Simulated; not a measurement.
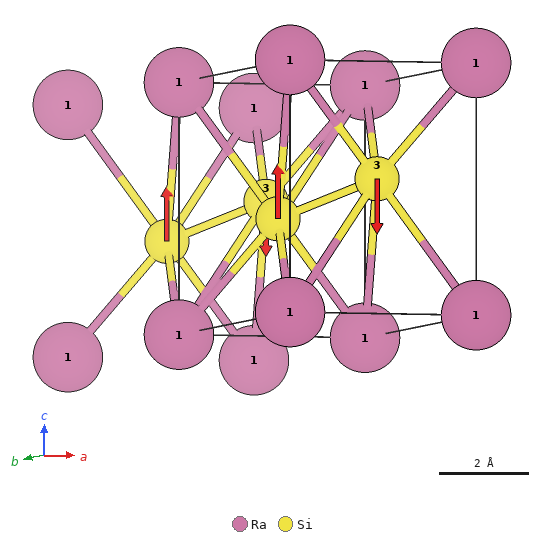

This is a relaxation of a crystal of RaSi2 (built on the BaSi2-type type) (coarse preliminary run). The starting structure is drawn; red arrows show the displacements (the part carried along by the change of the cell is left out), 30 times their true length.

The picture is a ball-and-stick view of the cell of the calculation, repeated 1 × 2 × 1 with one cell outlined, seen from a free direction.

Case: volume 29.588 Å^3/atom.

Theory: DFT PBE, scalar-relativistic, plane waves, PAW. (plane-wave cutoff 600 eV; k-point mesh 6 × 6 × 4; occupations gaussian; smearing width 0.05 eV; no spin polarisation; cell relaxed at fixed volume; force threshold 0.04 eV/Å; at most 40 steps)

Which element moves most?

Answer. Silicon: up to 0.043 Å, against 0.000 Å for radium.

What happened in the run?

Answer. After 2 accepted moves (3 points after the start) the energy has fallen by 1.3 meV per atom. Largest force component: 0.063 eV/Å at the start, 0.024 eV/Å at the end. The pressure goes from −3.18 to −3.41 GPa. The SCF was repeated once at an unchanged geometry on a basis and grid sized afresh for the cell, which shifted the energy by less than 0.05 meV per atom at most. The largest moves relative to the cell, 0.043 Å, are those of Si atoms. Ra stays in place. The drawn cell changes at constant volume: a = b 4.221 → 4.259 Å (+0.9 %), c 5.752 → 5.652 Å (−1.7 %). Near-neighbour distances that change, for instance: Ra–Si 4.069 → 4.003 Å, Ra–Si 3.487 → 3.501 Å, Si–Si 2.554 → 2.547 Å. The space group stays P-3m1 (No. 164).

The PBE fixed-volume relaxation behind this (3 atoms in its input) took 9.5 s on 2 threads of Arm Neoverse V1, with a peak memory of 0.55 GiB. Command: `dft run input.yaml --threads 2 --pin off --max-ram 3072MiB --backend cpu --events-out ev --progress --plain --runs-dir out`. The host was shared with other jobs. The program was a development build.
